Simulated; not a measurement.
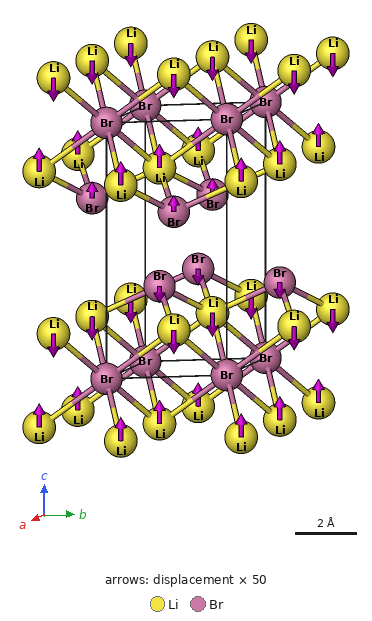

This is a relaxation of crystalline Li2Br3 (built on the A-type sesquioxide_164 type). The starting structure is drawn; purple arrows show the displacements (the part carried along by the change of the cell is left out), 50 times their true length.

Style: ball-and-stick. Shown: the cell of the calculation, slightly off an axis.

Case: A-type sesquioxide type (P-3m1, No. 164).

These are results of DFT PBE, scalar-relativistic, plane waves, PAW, not measurements.

Input
```yaml
crystal:
  lattice:
    - [4.0309129176, 0.0, 0.0]
    - [-2.0154564588, 3.4908729871, 0.0]
    - [0.0, 0.0, 8.4882133403]
  atoms:
    - { symbol: Li, position: [0.3333333333, 0.6666666667, 0.2026937465] }
    - { symbol: Li, position: [0.6666666667, 0.3333333333, 0.7973062535] }
    - { symbol: Br, position: [0.0, 0.0, 0.0] }
    - { symbol: Br, position: [0.3333333333, 0.6666666667, 0.6653906569] }
    - { symbol: Br, position: [0.6666666667, 0.3333333333, 0.3346093431] }
basis:
  ecutwfc: 420
kpoints:
  mp_grid: { grid: [12, 12, 6] }
hamiltonian:
  xc: pbe
scf:
  occupations: { method: gaussian, width: 0.1 }
output:
  forces: true
  stress: true
  eigenvalues: true
relax:
  adjacent_minimum: "off"
  f_tol: 0.01
  max_steps: 80
  cell: { stress_tol: 0.05 }
```

Command:
```bash
dft run input.yaml --threads 1 --pin off --max-ram 2560MiB --backend cpu --events-out ev --progress --plain --runs-dir out
```

**Atoms of which element are displaced furthest, and by how much?**

Lithium: up to 0.016 Å, against 0.011 Å for bromine.

**What did the optimiser do to the structure, and how much energy did it gain?**

After 3 accepted moves (5 points after the start) the energy has fallen by 0.7 meV per cell of the calculation. Largest force component: 0.018 eV/Å at the start, 0.00049 eV/Å at the end. The pressure goes from 0.13 to 0.00 GPa. The line search rejected the trial step at point 1 of the run, counted from 0. The SCF was repeated once at an unchanged geometry on a basis and grid sized afresh for the cell, which shifted the energy by less than 0.05 meV per cell of the calculation at most. The largest moves relative to the cell, 0.016 Å, are those of Li1 and Li2. Li1 goes along −c. Largest moves by element: Li 0.016 Å, Br 0.011 Å. The drawn cell changes as follows: a = b 4.031 → 4.035 Å (+0.1 %), c 8.488 → 8.534 Å (+0.5 %); the volume changes by +0.7 %. Among the contacts that change: Li1–Br5 2.583 → 2.589 Å. The space group stays P-3m1 (No. 164).

Limits of the set-up: an odd number of electrons was run without spin polarisation, which fails if the electron would localise.

Cost: the PBE cell relaxation behind this (5 atoms in its input) took 90 s on one thread of Arm Neoverse V1, with a peak memory of 0.48 GiB. The host was shared with other jobs. The program was a development build.
